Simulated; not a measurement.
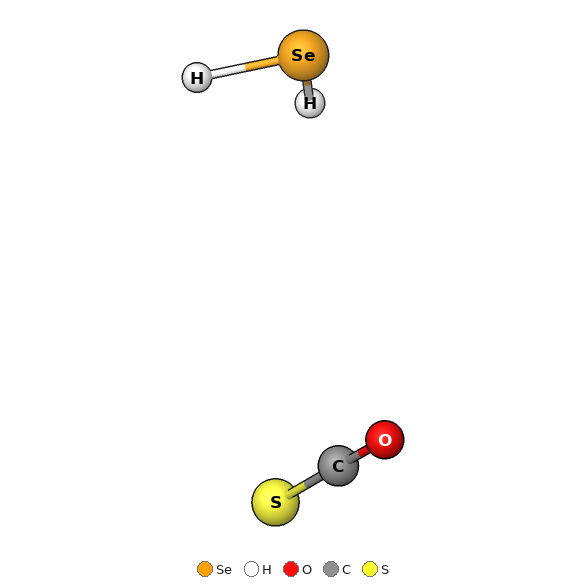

Geometry: a pair of rigid molecules at a changed separation. Level of theory: RKS PBE0-D4/def2-TZVPPD.

Question: What is the HOMO energy (Kohn–Sham orbital)?

Answer: −7.16 eV.

Question: What is the LUMO energy (Kohn–Sham orbital)?

Answer: −0.90 eV.

The PBE0-D4/def2-TZVPPD run behind this (6 atoms in its input) took 3.9 s of wall time on 4 threads of Arm Neoverse N1. The host was shared, so the time is rough. The program was a development build.
